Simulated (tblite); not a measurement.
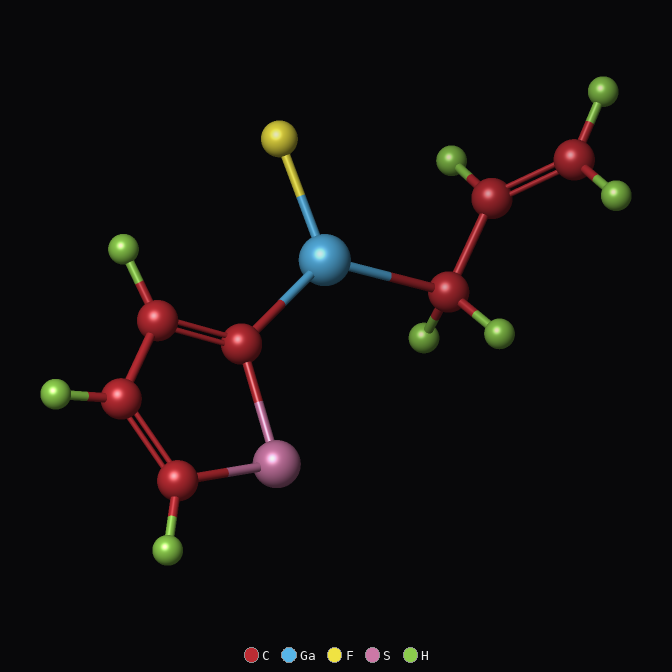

Computed geometry: GFN2-xTB optimisation. A GFN2-xTB frequency run at this geometry shows a minimum.

Give the structural formula.

SMILES: C=C[CH2][Ga]([F])[c]1cccs1

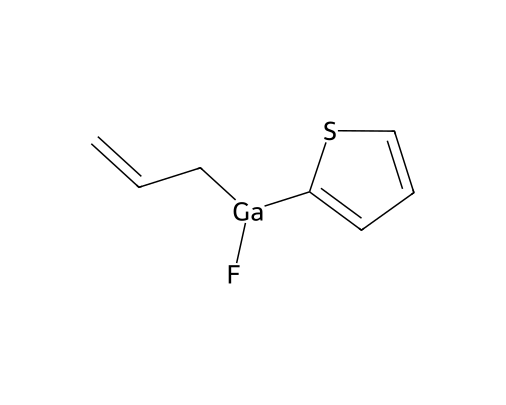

The GFN2-xTB harmonic vibrations run behind this (18 atoms in its input) needed 0.97 s of wall time on one thread of Intel Xeon Platinum 8488C, with a peak memory of 0.18 GiB. The host was shared, so the time is rough.
